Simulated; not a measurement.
# Run report: C$_{2}$H$_{3}$O$_{2}$Si, geometry relaxation

- system: C$_{2}$H$_{3}$O$_{2}$Si, multiplicity 2
- method: r2SCAN/def2-SVP, UKS

Figures and captions count atoms from 1; the log counts them from 0 in places.

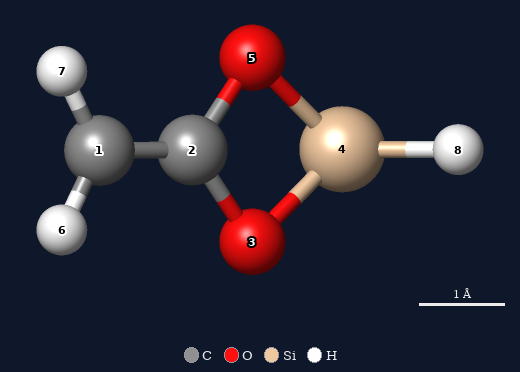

*The input geometry (ball-and-stick view, seen at a tilt; atoms are numbered from 1 in the order of the input).*

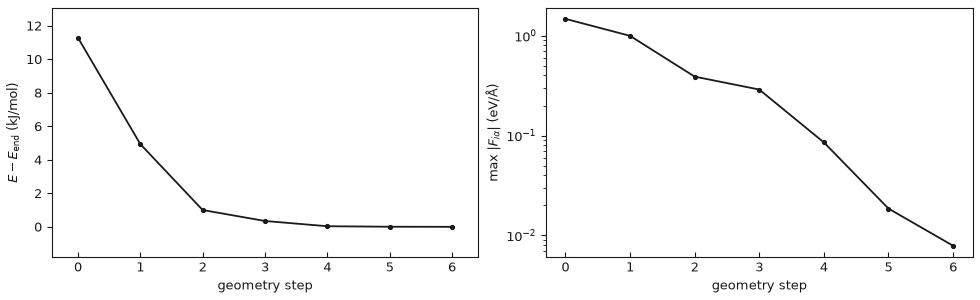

*Progress of the relaxation, step by step (the first geometry is step 0 here and step 1 in the log).*

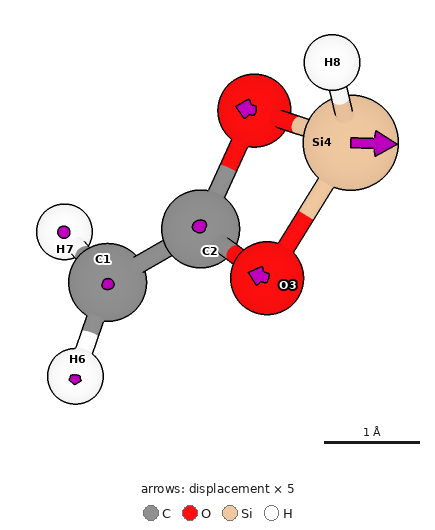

*The starting structure with the displacements as pink arrows, magnified 5 times (ball-and-stick view, seen at a tilt). The two geometries are laid on each other by the best rigid fit.*

The energy falls by 11.3 kJ/mol in 6 geometry steps. The largest force component goes from 1.5 to 0.0079 eV/Å. The atom that moves furthest after the best rigid fit is Si4 (0.10 Å). Largest moves by element: Si 0.10 Å, O 0.05 Å, C 0.03 Å, H 0.02 Å. Among the contacts that change: O3–Si4 1.676 → 1.742 Å, Si4–H8 1.478 → 1.510 Å, C1–C2 1.319 → 1.346 Å, C2–O3 1.381 → 1.362 Å. Among the angles that change: O3–Si4–H8 115.3° → 109.3°, O3–Si4–O5 80.9° → 77.1°. (Atoms are counted from 1 in the order of the input.)

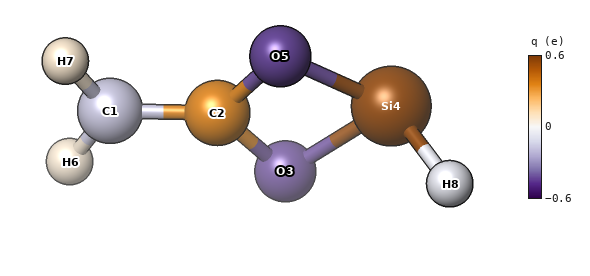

*Mulliken charges, as the colour of each atom (ball-and-stick view, seen at a tilt; atoms are numbered from 1 in the order of the input).*

By element: C −0.17 to +0.37, O −0.42, Si +0.57 and H −0.06 to +0.07 e.

The input and output of the run follow.

Input file
```yaml
basis:
  gaussian:
    orbitals: def2-SVP
crystal:
  periodic: [false, false, false]
  atoms:
    - {symbol: C, position_ang: [0.527300, 1.358500, -1.129600]}
    - {symbol: C, position_ang: [0.157300, 0.383100, -0.322900]}
    - {symbol: O, position_ang: [-0.585200, 0.473600, 0.838200]}
    - {symbol: Si, position_ang: [-0.440000, -1.190500, 0.978300]}
    - {symbol: O, position_ang: [0.421700, -0.967300, -0.442100]}
    - {symbol: H, position_ang: [0.243100, 2.374800, -0.904500]}
    - {symbol: H, position_ang: [1.111300, 1.132600, -2.008400]}
    - {symbol: H, position_ang: [0.354100, -1.661500, 2.132900]}
relax: {}
hamiltonian:
  xc: {name: r2SCAN}
magnetization:
  spin_polarized: true
  initial_magnetization: 1
```

Launch command:
```bash
dft run job.yaml --threads 1 --pin off --max-ram 3480MiB --events-out events.jsonl --progress --plain --runs-dir runs
```

Log
```
The last accepted step is kept in runs//last_step.txt (removed where the run ends without a failure and the disk answers)
Functional definition: r2SCAN
  name "r2SCAN"
  parameter k0 = 0.174
  parameter k1 = 0.065
  parameter a1 = 4.9479
  exchange = r2scan_x(k0 = k0, k1 = k1, a1 = a1)
  correlation = r2scan_c
972 factors; their error is unknown
mean field evaluation 1: about -14074.2668 eV, gradient 4.3e1 eV
mean field evaluation 2: about -14040.2340 eV, gradient 7.8e1 eV
mean field evaluation 4: about -14082.1065 eV, gradient 6.4e0 eV
mean field evaluation 8: about -14082.2963 eV, gradient 1.1e-1 eV
mean field evaluation 16: about -14082.2395 eV, gradient 6.7e-3 eV
mean field -14082.23953381 eV, -517.5127575827 hartree, gradient 6.0e-5 eV, S^2 0.754252; 0 other end points of the search recorded, 0 dependent functions left out
the calculation of the forces begins
reference -14082.23954427 eV, -517.5127579670 hartree; 23, 22 occupied and 66, 67 virtual orbitals, 972 factors
relax step   1: F+E_penalty+E_count = -14082.23953381 eV  Δ(F+E_penalty+E_count) = +0.000e0 eV  max|allowed force component| = 1.476e0 eV/Å  Δτ_max = 0.0000 Å  (37 SCF iters, accepted)
these checks for a lower state are left out or cut short: starts, cluster_reference, orbital_swaps, neighbouring_geometries, increment
972 factors; their error is unknown
mean field -14082.30531502 eV, -517.5151749978 hartree, gradient 2.2e-5 eV, S^2 0.755678; 0 other end points of the search recorded, 0 dependent functions left out
the calculation of the forces begins
reference -14082.30532548 eV, -517.5151753821 hartree; 23, 22 occupied and 66, 67 virtual orbitals, 972 factors
relax step   2: F+E_penalty+E_count = -14082.30531502 eV  Δ(F+E_penalty+E_count) = -6.578e-2 eV  max|allowed force component| = 9.974e-1 eV/Å  Δτ_max = 0.0361 Å  (41 SCF iters, accepted)
these checks for a lower state are left out or cut short: starts, cluster_reference, orbital_swaps, neighbouring_geometries, increment
972 factors; their error is unknown
mean field evaluation 32: about -14082.3457 eV, gradient 1.6e-1 eV
mean field -14082.34609088 eV, -517.5166734828 hartree, gradient 2.3e-5 eV, S^2 0.757993; 0 other end points of the search recorded, 0 dependent functions left out
the calculation of the forces begins
reference -14082.34610129 eV, -517.5166738653 hartree; 23, 22 occupied and 66, 67 virtual orbitals, 972 factors
relax step   3: F+E_penalty+E_count = -14082.34609088 eV  Δ(F+E_penalty+E_count) = -4.078e-2 eV  max|allowed force component| = 3.895e-1 eV/Å  Δτ_max = 0.0432 Å  (42 SCF iters, accepted)
these checks for a lower state are left out or cut short: starts, cluster_reference, orbital_swaps, neighbouring_geometries, increment
972 factors; their error is unknown
mean field -14082.35286581 eV, -517.5169224568 hartree, gradient 2.3e-5 eV, S^2 0.758996; 0 other end points of the search recorded, 0 dependent functions left out
the calculation of the forces begins
reference -14082.35287620 eV, -517.5169228387 hartree; 23, 22 occupied and 66, 67 virtual orbitals, 972 factors
relax step   4: F+E_penalty+E_count = -14082.35286581 eV  Δ(F+E_penalty+E_count) = -6.775e-3 eV  max|allowed force component| = 2.890e-1 eV/Å  Δτ_max = 0.0135 Å  (41 SCF iters, accepted)
these checks for a lower state are left out or cut short: starts, cluster_reference, orbital_swaps, neighbouring_geometries, increment
972 factors; their error is unknown
mean field -14082.35611064 eV, -517.5170417023 hartree, gradient 1.1e-5 eV, S^2 0.759926; 0 other end points of the search recorded, 0 dependent functions left out
the calculation of the forces begins
reference -14082.35612102 eV, -517.5170420837 hartree; 23, 22 occupied and 66, 67 virtual orbitals, 972 factors
relax step   5: F+E_penalty+E_count = -14082.35611064 eV  Δ(F+E_penalty+E_count) = -3.245e-3 eV  max|allowed force component| = 8.543e-2 eV/Å  Δτ_max = 0.0120 Å  (39 SCF iters, accepted)
these checks for a lower state are left out or cut short: starts, cluster_reference, orbital_swaps, neighbouring_geometries, increment
972 factors; their error is unknown
mean field -14082.35642137 eV, -517.5170531212 hartree, gradient 1.4e-5 eV, S^2 0.760320; 0 other end points of the search recorded, 0 dependent functions left out
the calculation of the forces begins
reference -14082.35643174 eV, -517.5170535023 hartree; 23, 22 occupied and 66, 67 virtual orbitals, 972 factors
relax step   6: F+E_penalty+E_count = -14082.35642137 eV  Δ(F+E_penalty+E_count) = -3.107e-4 eV  max|allowed force component| = 1.856e-2 eV/Å  Δτ_max = 0.0085 Å  (36 SCF iters, accepted)
these checks for a lower state are left out or cut short: starts, cluster_reference, orbital_swaps, neighbouring_geometries, increment
972 factors; their error is unknown
mean field -14082.35648240 eV, -517.5170553642 hartree, gradient 2.1e-5 eV, S^2 0.760437; 0 other end points of the search recorded, 0 dependent functions left out
the calculation of the forces begins
reference -14082.35649277 eV, -517.5170557452 hartree; 23, 22 occupied and 66, 67 virtual orbitals, 972 factors
relax step   7: F+E_penalty+E_count = -14082.35648240 eV  Δ(F+E_penalty+E_count) = -6.104e-5 eV  max|allowed force component| = 7.881e-3 eV/Å  Δτ_max = 0.0064 Å  (35 SCF iters, accepted)
972 factors; their error is unknown
mean field evaluation 64: about -14082.3565 eV, gradient 2.1e-5 eV
mean field -14082.35648240 eV, -517.5170553642 hartree, gradient 2.1e-5 eV, S^2 0.760437; 2 other end points of the search recorded, 0 dependent functions left out
the calculation of the forces begins
reference -14082.35649277 eV, -517.5170557452 hartree; 23, 22 occupied and 66, 67 virtual orbitals, 972 factors
Total energy: -14082.35649277 eV, -517.5170557452 hartree
Atom 0 at     0.516530     1.365630    -1.146086 Å, force     0.003614    -0.001920     0.004982 eV/Å
Atom 1 at     0.174515     0.375875    -0.301207 Å, force    -0.007881     0.000806    -0.007106 eV/Å
Atom 2 at    -0.542561     0.489265     0.850613 Å, force     0.000560     0.002431     0.001723 eV/Å
Atom 3 at    -0.524112    -1.248042     0.976888 Å, force    -0.003253    -0.003650     0.001553 eV/Å
Atom 4 at     0.462468    -0.948864    -0.427276 Å, force     0.002753    -0.000704    -0.001064 eV/Å
Atom 5 at     0.232207     2.390832    -0.912701 Å, force    -0.001162     0.004286     0.001106 eV/Å
Atom 6 at     1.110402     1.134193    -2.029320 Å, force     0.002561    -0.001049    -0.003627 eV/Å
Atom 7 at     0.360150    -1.655588     2.130989 Å, force     0.002808    -0.000200     0.002434 eV/Å
Dipole moment:    -0.049445    -0.152708     0.132970 e Å
```

Trajectory as extended XYZ (Å, eV, eV/Å), 7 frames, from step=1 to step=7
```
8
Properties=species:S:1:pos:R:3:forces:R:3 step=1 energy=-14082.23953
C     0.5273    1.3585   -1.1296    0.1148   0.4272  -0.3924
C     0.1573    0.3831   -0.3229   -0.2985  -0.5566   0.3912
O    -0.5852    0.4736    0.8382    0.1640   1.0847  -0.0797
Si   -0.4400   -1.1905    0.9783   -1.1879  -1.4760   0.7273
O     0.4217   -0.9673   -0.4421    0.7160   0.2957  -0.7817
H     0.2431    2.3748   -0.9045   -0.0953   0.3566   0.0991
H     1.1113    1.1326   -2.0084    0.2176  -0.0921  -0.2987
H     0.3541   -1.6615    2.1329    0.3693  -0.0394   0.3349
8
Properties=species:S:1:pos:R:3:forces:R:3 step=2 energy=-14082.30531
C     0.5179    1.3642   -1.1434   -0.0046   0.1690  -0.1942
C     0.1507    0.3810   -0.3257    0.1686  -0.3047   0.4752
O    -0.5583    0.4782    0.8554    0.0221   0.7423  -0.3189
Si   -0.4709   -1.2090    0.9748   -0.6058  -0.9974   0.6463
O     0.4493   -0.9637   -0.4257    0.2943   0.3533  -0.6652
H     0.2394    2.3885   -0.9104   -0.0442   0.0800   0.0244
H     1.1143    1.1366   -2.0230    0.0370  -0.0364  -0.0787
H     0.3472   -1.6727    2.1400    0.1326  -0.0060   0.1110
8
Properties=species:S:1:pos:R:3:forces:R:3 step=3 energy=-14082.34609
C     0.5265    1.3720   -1.1454   -0.0355   0.0094  -0.0378
C     0.1799    0.3843   -0.3065   -0.1944  -0.2846   0.1672
O    -0.5545    0.4874    0.8550    0.2718   0.0496  -0.2777
Si   -0.5035   -1.2367    0.9803   -0.0549  -0.1256   0.0982
O     0.4569   -0.9599   -0.4310    0.0343   0.3895   0.0242
H     0.2270    2.3988   -0.9210    0.0554  -0.1180  -0.0039
H     1.1078    1.1384   -2.0409   -0.0426   0.0225   0.1208
H     0.3495   -1.6810    2.1513   -0.0340   0.0572  -0.0911
8
Properties=species:S:1:pos:R:3:forces:R:3 step=4 energy=-14082.35287
C     0.5149    1.3686   -1.1507    0.0336   0.0727  -0.0551
C     0.1761    0.3823   -0.3072   -0.0676  -0.2890   0.2720
O    -0.5416    0.4905    0.8575    0.1201  -0.0113  -0.2369
Si   -0.5135   -1.2418    0.9782    0.0258  -0.0046   0.0254
O     0.4675   -0.9534   -0.4256   -0.0675   0.2571   0.0016
H     0.2294    2.3957   -0.9176    0.0128  -0.0640  -0.0161
H     1.1091    1.1369   -2.0362   -0.0406   0.0125   0.0518
H     0.3476   -1.6755    2.1436   -0.0165   0.0265  -0.0428
8
Properties=species:S:1:pos:R:3:forces:R:3 step=5 energy=-14082.35611
C     0.5150    1.3663   -1.1481    0.0322   0.0714  -0.0550
C     0.1762    0.3788   -0.3031   -0.0228  -0.0854   0.0782
O    -0.5390    0.4906    0.8517   -0.0081   0.0168   0.0054
Si   -0.5190   -1.2450    0.9775   -0.0111  -0.0041  -0.0041
O     0.4659   -0.9474   -0.4261    0.0087  -0.0071  -0.0158
H     0.2299    2.3919   -0.9150    0.0026  -0.0124  -0.0059
H     1.1085    1.1346   -2.0321   -0.0093   0.0046   0.0092
H     0.3522   -1.6665    2.1370    0.0078   0.0162  -0.0121
8
Properties=species:S:1:pos:R:3:forces:R:3 step=6 energy=-14082.35642
C     0.5161    1.3660   -1.1469    0.0087   0.0133  -0.0081
C     0.1760    0.3770   -0.3013   -0.0087  -0.0186   0.0140
O    -0.5401    0.4898    0.8515   -0.0086   0.0143   0.0069
Si   -0.5228   -1.2470    0.9767   -0.0060  -0.0064   0.0025
O     0.4647   -0.9480   -0.4261    0.0076  -0.0089  -0.0137
H     0.2306    2.3912   -0.9142    0.0002   0.0016   0.0002
H     1.1089    1.1344   -2.0309    0.0012   0.0001  -0.0011
H     0.3561   -1.6602    2.1330    0.0055   0.0046  -0.0008
8
Properties=species:S:1:pos:R:3:forces:R:3 step=7 energy=-14082.35648
C     0.5165    1.3656   -1.1461    0.0036  -0.0019   0.0050
C     0.1745    0.3759   -0.3012   -0.0079   0.0008  -0.0071
O    -0.5426    0.4893    0.8506    0.0006   0.0024   0.0017
Si   -0.5241   -1.2480    0.9769   -0.0033  -0.0037   0.0016
O     0.4625   -0.9489   -0.4273    0.0028  -0.0007  -0.0011
H     0.2322    2.3908   -0.9127   -0.0012   0.0043   0.0011
H     1.1104    1.1342   -2.0293    0.0026  -0.0010  -0.0036
H     0.3602   -1.6556    2.1310    0.0028  -0.0002   0.0024
```

Summary

- outcome: converged
- total energy: −517.517056 hartree
- basis functions: 89
- largest force: 0.011 eV/Å
- ⟨S²⟩: 0.760
- SCF solution under orbital rotations: stable
- dipole moment: 1.00 D
- hardware: 1 thread of Intel Xeon @ 2.50GHz (Skylake/Cascade Lake), 12 GiB of memory available, shared host
- wall time: 62 s
- peak memory: 0.21 GiB
